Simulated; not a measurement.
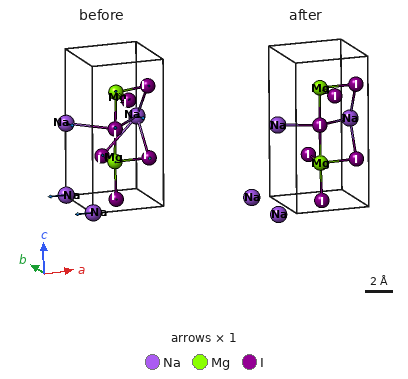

The structure of a crystal of NaMgI₃ (built on the cubic perovskite type) before (left) and after (right) a relaxation, at one scale. The blue arrows give the displacements (the part carried along by the change of the cell is left out), at their true length.

A ball-and-stick model of the cell of the calculation, seen slightly off an axis.

Case: shaken.

Theory: DFT, PBEsol, plane waves, PAW. Settings: plane-wave cutoff 420 eV; k-point mesh 4 × 4 × 2; occupations fermi dirac; smearing width 0.05 eV; no spin polarisation; cell and atoms relaxed; force threshold 0.01 eV/Å; at most 120 steps.

### Describe what moved and what it gained.

Over 16 accepted moves (18 points after the start) the energy falls by 87.5 meV per atom. Largest force component: 0.97 eV/Å at the start, 0.0081 eV/Å at the end. The pressure goes from 0.30 to 0.00 GPa. The line search rejected the trial step at point 13 of the run, counted from 0. At 1 point the geometry stayed and the basis and grid were re-selected for the new cell (energy shift of 0.1 meV per atom at most each time). A Na atom moves most relative to the cell: 1.48 Å along −a. Largest moves by element: Na 1.48 Å, I 0.42 Å, Mg 0.33 Å. The drawn cell changes as follows: a 5.716 → 5.814 Å (+1.7 %), b 5.889 → 5.814 Å (−1.3 %), c 11.401 → 11.685 Å (+2.5 %), α 89.4° → 90.0°, β 89.4° → 90.1°, γ 89.5° → 89.9°; the volume changes by +3.0 %. Among the contacts that change: I–Na 3.968 → 5.459 Å, I–Na 4.183 → 3.147 Å, I–Na 4.114 → 3.145 Å, I–Na 4.133 → 3.176 Å. Among the angles between lasting bonds that change: I–Mg–I 162.4° → 175.0°, Mg–I–Mg 162.4° → 175.0°, I–Mg–I 100.5° → 88.7°. Within 0.06 Å the space group is P1 at the start and Ama2 at the end; at a tighter tolerance it can be lower. Cost: 6.1 min on 2 threads of Arm Neoverse V2 (shared host), peak memory 0.9 GiB.
